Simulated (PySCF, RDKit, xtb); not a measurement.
# Solving C2H4B+, step by step, part 2 of 4

Only the formula C2H4B+ is given (charge +1). Aim: find the structure of lowest free energy at 400 K, then its properties.

xtb, the unnamed code and PySCF; isolated molecules. Earlier steps stand in the parts before.

## (5) Third filter: density-functional geometries

4 candidates are relaxed at PBE0-D3(BJ)/pcseg-1 (chosen among the lowest in one piece). The first, c035a:

The input, job.py:

```python
from pyscf import gto, dft
from pyscf.geomopt.geometric_solver import kernel as optimise

mol = gto.M(
    atom=[
    ('C', (-2.383092, 0.742235, -1.569452)),
    ('C', (-1.629127, 1.126483, -0.515497)),
    ('B', (-1.900469, -0.481472, -0.932670)),
    ('H', (-1.743380, -1.609321, -0.748472)),
    ('H', (-2.932672, 1.278760, -2.316009)),
    ('H', (-1.368398, 2.103465, -0.129614)),
    ('H', (-1.153545, 0.300139, 0.124226)),
],
    spin=0,
    verbose=3,
    max_memory=3720,
    basis='pcseg-1',
    charge=1,
)

mf = dft.RKS(mol, xc='pbe0')
mf = mf.density_fit(auxbasis='def2-universal-jkfit')
mf.conv_tol = 1e-09
mf.disp = 'd3bj'
mf.max_cycle = 100
mf.grids.level = 3
converged, mol_eq = optimise(mf, maxsteps=120, convergence_set='GAU_TIGHT')
print('converged:', converged)
print(mol_eq.tostring())

mf.reset(mol_eq)
mol = mol_eq
mf.kernel()
if not mf.converged:
    mf = mf.newton().run(mf.mo_coeff, mf.mo_occ)
energy = mf.e_tot
print(f'total energy: {energy:.8f} hartree')
```

Started as:

```
$ OMP_NUM_THREADS=2 python job.py
```

What it wrote:

```text
#|     Arguments passed to driver run_optimizer():      |#
convergence_set           GAU_TIGHT
maxiter                   120
----------------------------------------------------------
Custom engine selected.
Bonds will be generated from interatomic distances less than 1.20 times sum of covalent radii
21 internal coordinates being used (instead of 21 Cartesians)
Internal coordinate system (atoms numbered from 1):
Distance 1-2
Distance 1-3
Distance 1-5
Distance 2-3
Distance 2-6
Distance 2-7
Distance 3-4
Angle 2-1-5
Angle 3-1-5
Angle 1-2-7
Angle 6-2-7
Angle 1-3-4
Angle 2-3-4
LinearAngleX 3-2-6
LinearAngleY 3-2-6
Out-of-Plane 1-2-3-5
Out-of-Plane 2-1-3-6
Out-of-Plane 2-1-3-7
Out-of-Plane 2-1-6-7
Out-of-Plane 2-3-7-6
Out-of-Plane 3-1-2-4
Dihedral 3-1-2-6
Dihedral 3-1-2-7
Dihedral 5-1-2-3
Dihedral 5-1-2-6
Dihedral 5-1-2-7
Dihedral 2-1-3-4
Dihedral 5-1-3-2
Dihedral 5-1-3-4
Dihedral 1-2-3-4
Dihedral 7-2-3-1
Dihedral 7-2-3-4
Translation-X 1-7
Translation-Y 1-7
Translation-Z 1-7
Rotation-A 1-7
Rotation-B 1-7
Rotation-C 1-7
> ===== Optimization Info: ====
> Job type: Energy minimization
> Maximum number of optimization cycles: 120
> Initial / maximum trust radius (Angstrom): 0.100 / 0.300
> Convergence Criteria:
> Will converge when all 5 criteria are reached:
>  |Delta-E| < 1.00e-06
>  RMS-Grad  < 1.00e-05
>  Max-Grad  < 1.50e-05
>  RMS-Disp  < 4.00e-05
>  Max-Disp  < 6.00e-05
> === End Optimization Info ===

Geometry optimization cycle 1
Cartesian coordinates (Angstrom)
 Atom        New coordinates             dX        dY        dZ
   C  -2.383092   0.742235  -1.569452    0.000000  0.000000  0.000000
   C  -1.629127   1.126483  -0.515497    0.000000  0.000000  0.000000
   B  -1.900469  -0.481472  -0.932670    0.000000  0.000000  0.000000
   H  -1.743380  -1.609321  -0.748472    0.000000  0.000000  0.000000
   H  -2.932672   1.278760  -2.316009    0.000000  0.000000  0.000000
   H  -1.368398   2.103465  -0.129614    0.000000  0.000000  0.000000
   H  -1.153545   0.300139   0.124226    0.000000  0.000000  0.000000

WARN: Mole.unit (angstrom) is changed to Bohr

converged SCF energy = -102.929791175199
--------------- DFRKS_Scanner gradients ---------------
         x                y                z
0 C    -0.0194250087     0.0201775868    -0.0265438709
1 C     0.0144936242     0.0073926607     0.0201526701
2 B     0.0173011837    -0.0342024393     0.0232195255
3 H    -0.0078688078     0.0145330870    -0.0105975343
4 H     0.0053476112    -0.0050706525     0.0073637155
5 H    -0.0062026397    -0.0060201365    -0.0087537374
6 H    -0.0036459856     0.0031783777    -0.0048464966
----------------------------------------------
cycle 1: E = -102.929791175  dE = -102.93  norm(grad) = 0.0697164
Step    0 : Gradient = 2.635e-02/4.481e-02 (rms/max) Energy = -102.9297911752
Hessian Eigenvalues: 2.31697e-02 2.34139e-02 2.70306e-02 ... 3.57175e-01 3.70920e-01 5.10856e-01

Geometry optimization cycle 2
Cartesian coordinates (Angstrom)
 Atom        New coordinates             dX        dY        dZ
   C  -2.386655   0.738197  -1.574150   -0.003563 -0.004038 -0.004698
   C  -1.639134   1.130335  -0.528662   -0.010007  0.003852 -0.013165
   B  -1.918299  -0.463485  -0.956807   -0.017830  0.017987 -0.024137
   H  -1.717322  -1.605547  -0.711974    0.026058  0.003774  0.036498
   H  -2.944275   1.280096  -2.332242   -0.011603  0.001336 -0.016233
   H  -1.342845   2.093293  -0.094210    0.025553 -0.010172  0.035404
   H  -1.162152   0.288253   0.110981   -0.008607 -0.011886 -0.013245
converged SCF energy = -102.932833269598
--------------- DFRKS_Scanner gradients ---------------
         x                y                z
0 C    -0.0001110433    -0.0069744117    -0.0004624555
1 C     0.0019511617     0.0028797342     0.0027724350
2 B     0.0027723376     0.0055113681     0.0041636005
3 H    -0.0028959899    -0.0027598782    -0.0042007301
4 H    -0.0002646453     0.0005436925    -0.0003128361
5 H    -0.0007942356     0.0013244418    -0.0010989640
6 H    -0.0006559620    -0.0005363036    -0.0008691876
----------------------------------------------
cycle 2: E = -102.93283327  dE = -0.00304209  norm(grad) = 0.0127762
Step    1 : Displace = 3.021e-02/4.524e-02 (rms/max) Trust = 1.000e-01 (=) Grad = 4.829e-03/7.443e-03 (rms/max) E (change) = -102.9328332696 (-3.042e-03) Quality = 1.127
Hessian Eigenvalues: 2.31689e-02 2.34140e-02 2.70300e-02 ... 3.68327e-01 4.41315e-01 5.07846e-01

Geometry optimization cycle 3
Cartesian coordinates (Angstrom)
 Atom        New coordinates             dX        dY        dZ
   C  -2.393403   0.746676  -1.583127   -0.006748  0.008480 -0.008977
   C  -1.644895   1.122980  -0.536595   -0.005762 -0.007355 -0.007933
   B  -1.926494  -0.460892  -0.968223   -0.008196  0.002593 -0.011416
   H  -1.692243  -1.587067  -0.676067    0.025079  0.018480  0.035907
   H  -2.949864   1.294347  -2.339414   -0.005588  0.014251 -0.007173
[... 2 lines left out ...]
converged SCF energy = -102.933398666234
[... 24 lines left out ...]
converged SCF energy = -102.933560408413
[... 24 lines left out ...]
converged SCF energy = -102.933617066608
[... 24 lines left out ...]
converged SCF energy = -102.933689656267
[... 24 lines left out ...]
converged SCF energy = -102.933716412787
[... 24 lines left out ...]
converged SCF energy = -102.933721746251
[... 24 lines left out ...]
converged SCF energy = -102.933722303428
[... 24 lines left out ...]
converged SCF energy = -102.933722497152
[... 24 lines left out ...]
converged SCF energy = -102.933722512989
[... 24 lines left out ...]
converged SCF energy = -102.933722514068
[... 24 lines left out ...]
converged SCF energy = -102.933722519182
[... 6 lines left out ...]
4 H     0.0000143291     0.0000032522     0.0000109628
5 H     0.0000041332    -0.0000096769     0.0000026518
6 H    -0.0000034023     0.0000204852    -0.0000051661
----------------------------------------------
cycle 13: E = -102.933722519  dE = -5.11386e-09  norm(grad) = 7.03219e-05
Step   12 : Displace = 4.811e-05/7.540e-05 (rms/max) Trust = 4.576e-05 (-) Grad = 2.658e-05/4.299e-05 (rms/max) E (change) = -102.9337225192 (-5.114e-09) Quality = 0.206
Poor-quality step dominated by net translation/rotation detected; will project out net forces and torques past this point.
Hessian Eigenvalues: 9.99111e-04 2.16830e-02 2.34526e-02 ... 3.90752e-01 4.96102e-01 6.56311e-01

Geometry optimization cycle 14
Cartesian coordinates (Angstrom)
 Atom        New coordinates             dX        dY        dZ
   C  -2.394744   0.750255  -1.576810   -0.000026  0.000019  0.000054
   C  -1.640101   1.111144  -0.524323   -0.000018  0.000012  0.000045
   B  -1.954961  -0.486345  -1.003476   -0.000032  0.000006  0.000017
   H  -1.681494  -1.582753  -0.656202   -0.000041 -0.000021 -0.000018
   H  -2.943914   1.319040  -2.320086   -0.000048 -0.000003  0.000047
   H  -1.346155   2.075387  -0.091787   -0.000016  0.000015  0.000046
   H  -1.165293   0.283105   0.108891   -0.000011 -0.000012  0.000030
converged SCF energy = -102.933722523308
--------------- DFRKS_Scanner gradients ---------------
         x                y                z
0 C    -0.0000081549     0.0000035696    -0.0000284993
1 C     0.0000001928    -0.0000154898    -0.0000057021
2 B     0.0000046252    -0.0000152755     0.0000150547
3 H     0.0000039183     0.0000168501    -0.0000018782
4 H     0.0000118570     0.0000029923     0.0000075105
5 H     0.0000033875    -0.0000099499     0.0000015428
6 H    -0.0000022015     0.0000162584    -0.0000035959
----------------------------------------------
cycle 14: E = -102.933722523  dE = -4.12641e-09  norm(grad) = 5.0488e-05
Step   13 : Displace = 2.065e-05/3.216e-05 (rms/max) Trust = 2.288e-05 (-) Grad = 1.827e-05/2.702e-05 (rms/max) E (change) = -102.9337225233 (-4.126e-09) Quality = 0.835
Hessian Eigenvalues: 1.73350e-03 2.17343e-02 2.35308e-02 ... 3.75500e-01 3.96483e-01 5.11896e-01

Geometry optimization cycle 15
Cartesian coordinates (Angstrom)
 Atom        New coordinates             dX        dY        dZ
   C  -2.394720   0.750254  -1.576799    0.000025 -0.000000  0.000011
   C  -1.640084   1.111169  -0.524322    0.000017  0.000025  0.000001
   B  -1.954955  -0.486342  -1.003486    0.000006  0.000002 -0.000010
   H  -1.681511  -1.582792  -0.656240   -0.000017 -0.000039 -0.000038
   H  -2.943912   1.319001  -2.320107    0.000002 -0.000039 -0.000022
   H  -1.346150   2.075435  -0.091805    0.000005  0.000048 -0.000018
   H  -1.165271   0.283104   0.108898    0.000022 -0.000001  0.000008
converged SCF energy = -102.933722527518
--------------- DFRKS_Scanner gradients ---------------
         x                y                z
0 C     0.0000054117    -0.0000120668    -0.0000102965
1 C    -0.0000061463    -0.0000084549    -0.0000140894
2 B    -0.0000037319     0.0000038781     0.0000040488
3 H     0.0000055159     0.0000047005     0.0000000337
4 H     0.0000061048     0.0000059932    -0.0000003614
5 H     0.0000043233    -0.0000012822     0.0000030434
6 H     0.0000021504     0.0000061895     0.0000020517
----------------------------------------------
cycle 15: E = -102.933722528  dE = -4.21016e-09  norm(grad) = 2.89245e-05
Step   14 : Displace = 3.552e-05/5.883e-05 (rms/max) Trust = 3.236e-05 (+) Grad = 9.233e-06/1.612e-05 (rms/max) E (change) = -102.9337225275 (-4.210e-09) Quality = 0.823
Hessian Eigenvalues: 1.06171e-02 2.18001e-02 2.35102e-02 ... 3.74502e-01 4.03081e-01 5.12433e-01

Geometry optimization cycle 16
Cartesian coordinates (Angstrom)
 Atom        New coordinates             dX        dY        dZ
   C  -2.394666   0.750274  -1.576809    0.000054  0.000020 -0.000010
   C  -1.640040   1.111203  -0.524336    0.000044  0.000034 -0.000014
   B  -1.954920  -0.486345  -1.003498    0.000035 -0.000002 -0.000012
   H  -1.681519  -1.582823  -0.656290   -0.000008 -0.000032 -0.000050
   H  -2.943892   1.318908  -2.320170    0.000020 -0.000092 -0.000063
   H  -1.346131   2.075481  -0.091850    0.000020  0.000046 -0.000045
   H  -1.165239   0.283111   0.108869    0.000031  0.000007 -0.000030
converged SCF energy = -102.933722530012
--------------- DFRKS_Scanner gradients ---------------
         x                y                z
0 C     0.0000054474     0.0000056559    -0.0000101166
1 C    -0.0000010227    -0.0000001800    -0.0000065721
2 B    -0.0000016728    -0.0000045686     0.0000067247
3 H     0.0000041713     0.0000007316    -0.0000017750
4 H     0.0000062763    -0.0000022781    -0.0000002576
5 H     0.0000002420    -0.0000033929    -0.0000025258
6 H     0.0000001902     0.0000029906    -0.0000010445
----------------------------------------------
cycle 16: E = -102.93372253  dE = -2.49403e-09  norm(grad) = 1.92594e-05
Step   15 : Displace = 4.740e-05/7.183e-05 (rms/max) Trust = 4.576e-05 (+) Grad = 5.296e-06/9.019e-06 (rms/max) E (change) = -102.9337225300 (-2.494e-09) Quality = 0.856
Hessian Eigenvalues: 1.77060e-02 2.21468e-02 2.34338e-02 ... 3.84290e-01 4.19202e-01 5.16453e-01

Geometry optimization cycle 17
Cartesian coordinates (Angstrom)
 Atom        New coordinates             dX        dY        dZ
   C  -2.394707   0.750274  -1.576761   -0.000041 -0.000000  0.000048
   C  -1.640042   1.111216  -0.524311   -0.000001  0.000013  0.000025
   B  -1.954931  -0.486330  -1.003470   -0.000011  0.000014  0.000028
   H  -1.681551  -1.582839  -0.656323   -0.000032 -0.000015 -0.000033
   H  -2.943967   1.318913  -2.320110   -0.000076  0.000005  0.000060
   H  -1.346106   2.075504  -0.091836    0.000024  0.000022  0.000014
   H  -1.165219   0.283087   0.108855    0.000020 -0.000024 -0.000014
converged SCF energy = -102.933722530832
--------------- DFRKS_Scanner gradients ---------------
         x                y                z
0 C     0.0000071657    -0.0000130347    -0.0000083861
1 C    -0.0000001144     0.0000053711    -0.0000028389
2 B    -0.0000048004     0.0000050723     0.0000019841
3 H     0.0000035684    -0.0000021575    -0.0000024077
4 H     0.0000035190     0.0000010624    -0.0000041389
5 H     0.0000023912     0.0000066514    -0.0000001992
6 H     0.0000018994    -0.0000039992     0.0000004082
----------------------------------------------
cycle 17: E = -102.933722531  dE = -8.19313e-10  norm(grad) = 2.24679e-05
Step   16 : Displace = 2.265e-05/3.283e-05 (rms/max) Trust = 6.471e-05 (+) Grad = 6.186e-06/1.051e-05 (rms/max) E (change) = -102.9337225308 (-8.193e-10) Quality = 1.585
Hessian Eigenvalues: 1.77060e-02 2.21468e-02 2.34338e-02 ... 3.84290e-01 4.19202e-01 5.16453e-01
Converged! =D

converged: True
C          -2.39470653        0.75027423       -1.57676070
C          -1.64004159        1.11121619       -0.52431062
B          -1.95493134       -0.48633036       -1.00347009
H          -1.68155072       -1.58283874       -0.65632316
H          -2.94396717        1.31891294       -2.32011044
H          -1.34610624        2.07550390       -0.09183589
H          -1.16521915        0.28308661        0.10885478
converged SCF energy = -102.933722531067
total energy: -102.93372253 hartree
```

It took 74 s on 2 threads of Intel Xeon at 2.50GHz (Skylake/Cascade Lake), shared host; peak memory 0.63 GiB.

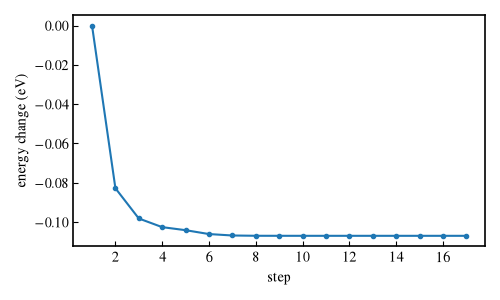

Energy along the run, all evaluated steps.

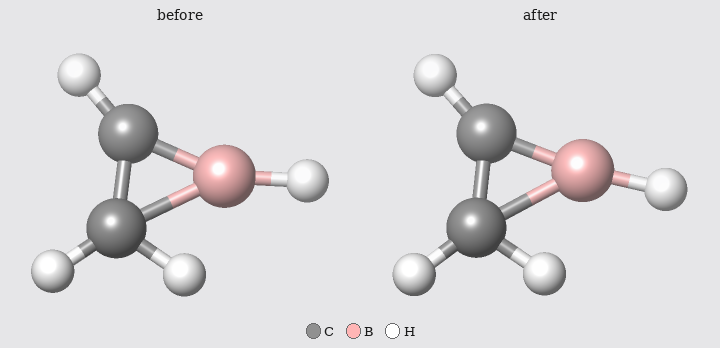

Before and after, at one scale.

After the run. Bond lengths: C1–C2 1.344 Å, C1–B3 1.432 Å, C2–B3 1.697 Å, B3–H4 1.182 Å, C1–H5 1.085 Å, C2–H6 1.097 Å, C2–H7 1.145 Å. Some angles: C1–C2–B3 54.7°, C2–C1–B3 75.3°, C1–B3–C2 50.0°, C1–C2–H6 134.0°, C1–C2–H7 118.1°, B3–C2–H6 171.3°, B3–C2–H7 63.4°, C2–C1–H5 132.8°, B3–C1–H5 151.9°, C1–B3–H4 171.6°.

## (6) Ranking at PBE0-D3(BJ)/pcseg-1

```csv
label,spin,r2SCAN-D4/def2-SVP (kcal/mol),"PBE0-D3(BJ)/pcseg-1, relaxed (kcal/mol)",time
c040a,singlet,2.2,0.0,62 s
c035a,singlet,0.0,0.7,74 s
c145a,singlet,13.8,15.7,2.2 min
c833a,singlet,13.0,16.4,92 s
```

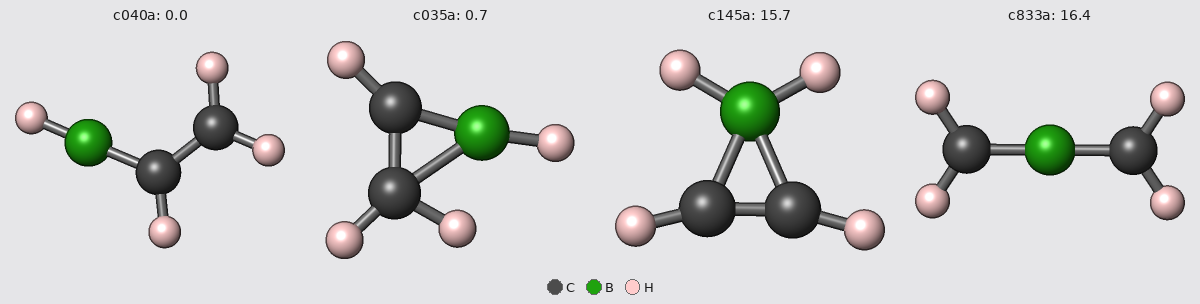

The relaxed structures, with energies at PBE0-D3(BJ)/pcseg-1 in kcal/mol.

(Continued in part 3 of 4.)
